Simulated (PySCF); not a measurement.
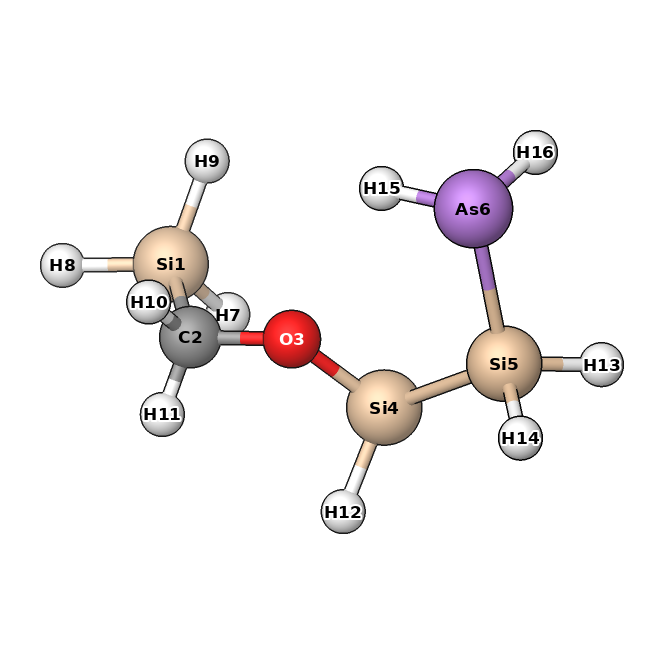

Charge 0, doublet. The geometry was computed by an optimisation with GFN2-xTB. No frequency run is at hand to confirm it as a minimum. Properties computed with UKS B3LYP, def2-TZVP-core on As, pcH-1 on C H O Si, non-relativistic (PySCF 2.14.0).

Give the isotropic hyperfine couplings (Fermi-contact term alone) of Si1, C2, O3, Si4, Si5, H7, H8, H9, H10, H11, H12, H13, H14, H15, H16.

| atom | isotope | a_iso (MHz) |
| --- | --- | --- |
| Si1 | 29Si | −0.1 |
| C2 | 13C | −3.8 |
| O3 | 17O | −15.7 |
| Si4 | 29Si | −449.1 |
| Si5 | 29Si | −89.0 |
| H7 | 1H | 7.1 |
| H8 | 1H | −2.2 |
| H9 | 1H | −0.5 |
| H10 | 1H | 6.0 |
| H11 | 1H | 2.4 |
| H12 | 1H | 90.3 |
| H13 | 1H | −2.2 |
| H14 | 1H | 57.0 |
| H15 | 1H | 2.6 |
| H16 | 1H | −0.4 |

The geometry is semi-empirical. Around As, Si such bond lengths and angles can be off by a tenth of an ångström or more and by several degrees, and values that hang on the shape move with them.

Timing: the PySCF run behind this (16 atoms in its input) took 4.4 min (wall time) on one thread of Arm Neoverse V2, with a peak memory of 1.5 GiB. The host was shared with other jobs, which can slow a run.
